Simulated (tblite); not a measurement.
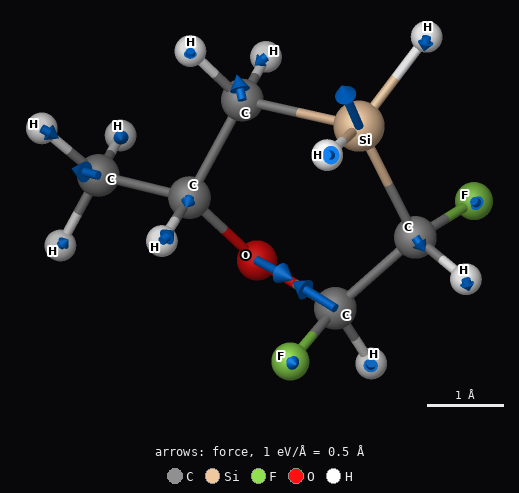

Starting geometry of C₅H₁₀F₂OSi with the computed forces as blue arrows. The picture is a ball-and-stick view, seen from a free direction.

These are results of GFN2-xTB geometry optimisation, gas phase in tblite, not measurements. 

What follows when this structure is relaxed?

It isn't relaxed: the largest force vector, on the Si atom, is 2.07 eV/Å. The final displacements follow the starting forces only in part (cosine between the two patterns 0.46). The atom that moves furthest after the best rigid fit is an H atom (0.092 Å). By element the largest moves are H 0.092 Å, Si 0.082 Å, F 0.073 Å, O 0.063 Å, C 0.059 Å. Some distances before and after: C–O 1.427 → 1.364 Å, C–Si 1.862 → 1.921 Å, H–Si 1.506 → 1.465 Å, C–Si 1.872 → 1.898 Å. Among the angles between lasting bonds that change: C–Si–H 114.5° → 107.6°, H–Si–H 108.4° → 114.2°, Si–C–H 110.8° → 114.1°. After 30 geometry steps the energy has fallen by 0.223 eV.

Time and hardware: the GFN2-xTB geometry optimisation behind this (19 atoms in its input) took 0.4 s of wall time on one thread of Arm Neoverse N1, with a peak memory of 0.18 GiB. The host was shared, so the time is rough.
